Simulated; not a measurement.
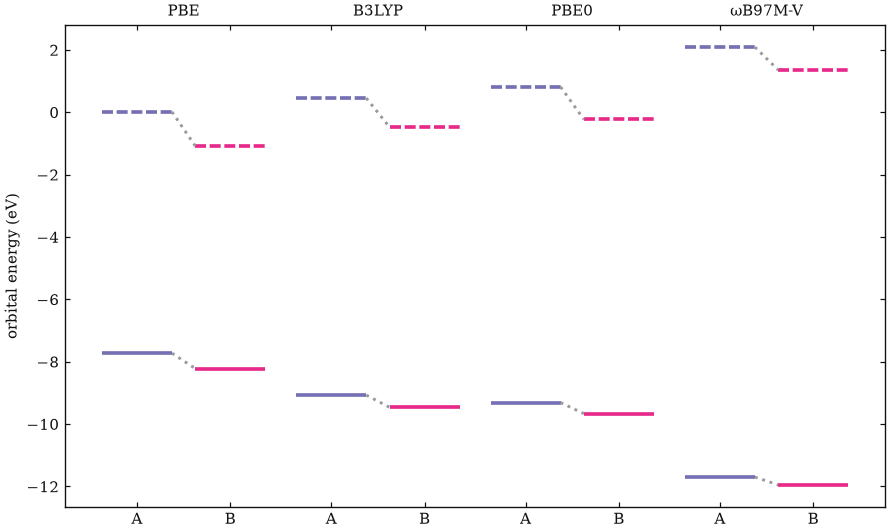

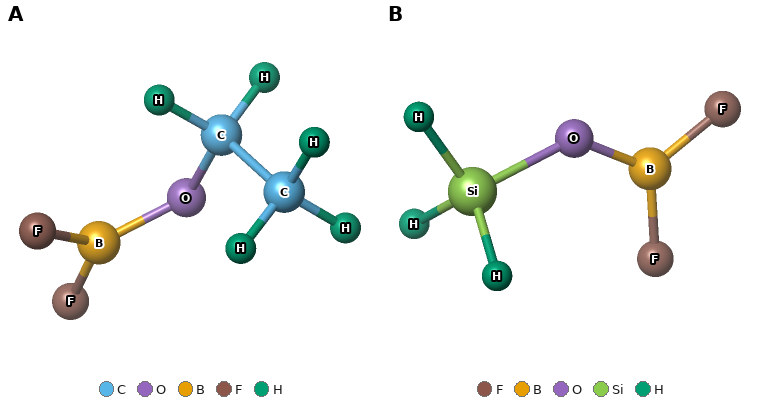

One change: A, C₂H₅BF₂O (SMILES CCOB(F)F), becomes B, BSiH₃OF₂ (SMILES FB(F)O[SiH3]). C₂H₅ on O is replaced by SiH₃. HOMO (solid) and LUMO (dashed) computed in def2-TZVPP at PBE0-D4/def2-TZVP geometries, both minima by their frequencies, gas phase. Empty levels above zero depend strongly on the basis.

What does the change do to HOMO and LUMO?

Answer. PBE: the HOMO falls by 0.49 eV, the LUMO falls by 1.10 eV, and the separation goes from 7.74 to 7.14 eV. B3LYP: the HOMO falls by 0.39 eV, the LUMO falls by 0.94 eV, and the separation goes from 9.53 to 8.98 eV. PBE0: the HOMO falls by 0.35 eV, the LUMO falls by 1.04 eV, and the separation goes from 10.13 to 9.44 eV. ωB97M-V: the HOMO falls by 0.25 eV, the LUMO falls by 0.74 eV, and the separation goes from 13.79 to 13.31 eV.

Do the functionals agree on the effect?

Answer. They agree on the direction for both levels; the HOMO shift lies between −0.49 and −0.25 eV and the LUMO shift between −1.10 and −0.74 eV, while the separations themselves differ by up to 6.2 eV between functionals.

Caveats: one conformer of each flexible molecule.
